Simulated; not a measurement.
# CoSi₂/AlP/CoSi₂, plane by plane

A film of AlP between CoSi₂ on both sides, with empty space beyond the electrodes. The atoms were relaxed with PBE.

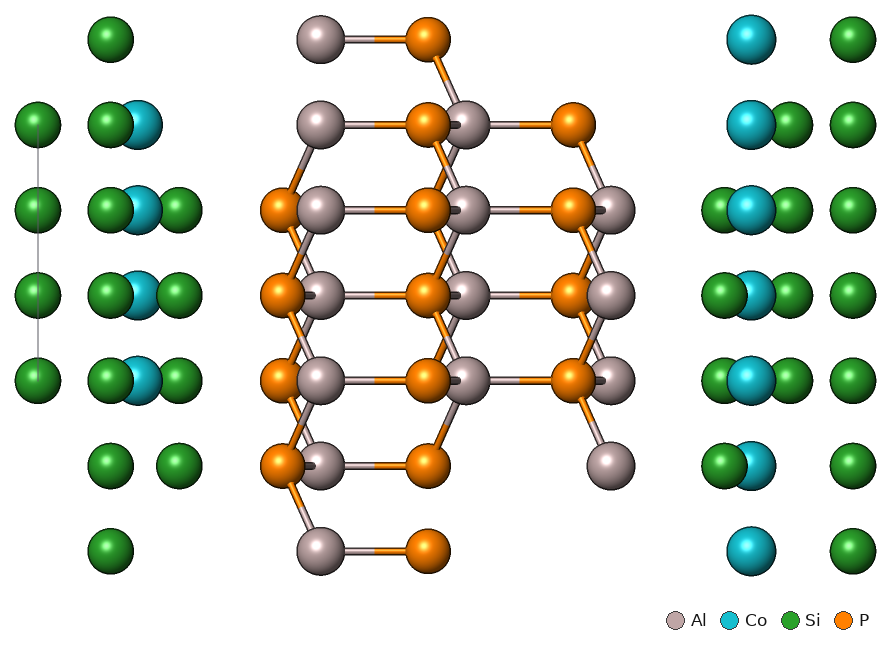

AlP has the zinc-blende structure here. Left to right the picture shows four planes of CoSi₂, six planes that each hold Al or P, and four planes of CoSi₂. From its first to its last plane the AlP film measures 7.29 Å. Next to it the electrodes' nearest planes stand 2.30 Å away on the left and 2.52 Å on the right. To share one net in the plane, the materials are stretched (+) or compressed (−) along the interface: AlP by −2.7 %.

```
plane  atoms  distance to the next (Å)
    1   1 Si                      1.62
    2   1 Si                      0.60
    3   1 Co                      0.92
    4   1 Si                      2.30
    5    1 P                      0.85
    6   1 Al                      2.39
    7    1 P                      0.84
    8   1 Al                      2.38
    9    1 P                      0.84
   10   1 Al                      2.52
   11   1 Si                      0.60
   12   1 Co                      0.86
   13   1 Si                      1.40
   14   1 Si
```

The run (relaxation of atoms, PBE, Al3Co2Si6P3, 14 atoms, k-mesh 8×8×1, cutoff 420 eV) took 14 s on 8 threads of Arm Neoverse V2, shared host.
